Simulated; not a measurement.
# Into the barrier: ZrN/AlN/Mg

The density of states of ZrN/AlN/Mg, layer by layer along the current (PBE). Dotted lines bound the barrier, the dashed one is the Fermi level; the scale's end colour stands for higher values too. The parts are ZrN rock salt (111), AlN wurtzite (0001) and Mg hcp (0001). To fit on one net, parts of the stack are strained in the plane by up to 1.9 %. The stack stands between vacuum, so its outermost layers are free surfaces.

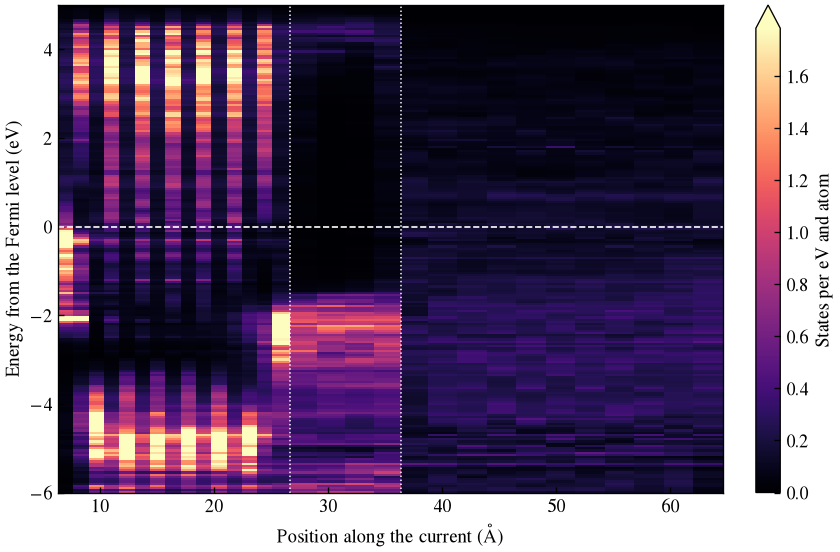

Within 0.15 eV of the Fermi level the layers inside the left electrode have 0.17 to 0.50 (Zr) and 0.083 to 0.17 (N) states per eV and atom and those inside the right one about 0.16; the barrier's first layer has 0.011 (Al/N), its last one 0.054 (Al/N), and those between them 0.0024 to 0.0073.

Values given without a source come from calculations.

Measured cost: 3.3 min on 4 threads of Arm Neoverse V1, shared host (SCF, transmission and DOS, PBE, Mg11Zr7Al4N12, 34 atoms, k-mesh 12×12×1, cutoff 420 eV).
